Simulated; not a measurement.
# GaSb monolayer: optical mode 2 E to A'' single part against strain, fitted and tested on a withheld row

System: GaSb monolayer, 1 Ga and 1 Sb in the cell. From the study “GaSb monolayer: modes against uniaxial strain along a, the zigzag direction, with the width clamped”.

Method: DFT LDA, scalar-relativistic, plane waves, PAW; PAW set soft_1. Settings shared by all rows: cutoff 420 eV, 9×9×1 k-mesh. The width is clamped, so the contraction across the strain that a free sheet shows is left out. These are harmonic frequencies at zero temperature: anharmonic shifts, linewidths and thermal expansion are left out. Spin-orbit coupling is left out, which can matter for the heavy elements here. The starting cell was built on a prototype and not taken from a measurement. The PAW files were made for PBE; the program adapts parts of them to the functional of the run, but their partial waves stay those of PBE, an approximation that was not tested in this session. Only the zone centre was solved, so an instability at another wavevector cannot show here.

Optical modes are counted from below at rest and tracked from member to member by their patterns, and modes that stay within 0.3 cm⁻¹ of each other stand once; the cell is clamped and the atoms are relaxed.

Computed values, one withheld:

| strain (%) | optical mode 2 E to A'' single part (cm⁻¹) |
| --- | --- |
| -3 | 254.88 |
| -2 | 251.87 |
| -1 | 248.47 |
| 0 | 244.66 |
| 1 | 240.56 |
| 2 | ? |
| 3 | 231.25 |
| 4 | 226.09 |
| 5 | 220.61 |

Q: What optical mode 2 E to A'' single part should the row at strain = 2 % hold? Fit a suitable law to the other rows.

**Law.** A mode that keeps its pattern shifts smoothly with strain, linearly at first; a cubic holds the slope and its change. In symbols, ω = c0 + c1 x + c2 x² + c3 x³, x in %, with optical mode 2 E to A'' single part in cm⁻¹.

**Fit.** Least squares on 8 rows gives c0 = 244.685, c1 = -3.9541, c2 = -0.17992 and c3 = 0.0015587.

| strain (%) | computed | fit | computed − fit |
| --- | --- | --- | --- |
| -3 | 254.88 | 254.886 | -0.006 |
| -2 | 251.87 | 251.861 | 0.009 |
| -1 | 248.47 | 248.458 | 0.012 |
| 0 | 244.66 | 244.685 | -0.025 |
| 1 | 240.56 | 240.553 | 0.007 |
| 3 | 231.25 | 231.246 | 0.004 |
| 4 | 226.09 | 226.090 | 0.000 |
| 5 | 220.61 | 220.611 | -0.001 |

At zero strain the mode shifts by -3.95 cm⁻¹, or -1.62 %, for each percent of strain.

**Prediction.** At strain = 2 % the law predicts 236.070 cm⁻¹. The computed value is 236.08 cm⁻¹, 0.010 above the prediction (under 0.1 % of it). The row lies between fitted rows, so this is an interpolation. The miss is about equal to the rms residual of the fit, 0.011.

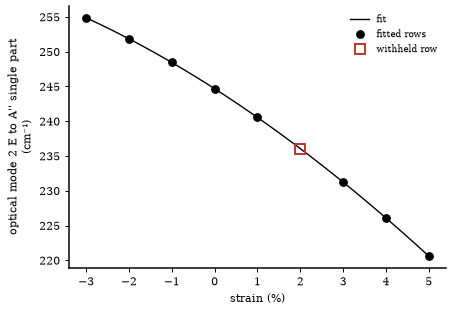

The rows, the fitted law and the withheld row.

Measured cost of this study's runs, whether or not they are used above (LDA, GaSb, 2 atoms, k-mesh 9×9×1, cutoff 420 eV), all on 4 threads of Arm Neoverse V1, shared host:

| run | runs | wall time |
| --- | --- | --- |
| cell relaxation | 2 | 11 to 19 s each |
| DFPT phonons | 9 | 26 to 39 s each |
| relaxation of atoms | 8 | 19 to 21 s each |

[Hosts, paths, dates, database ids (printed as entryN), source tags and the programs' standing remarks are cut or masked in the printed files.]
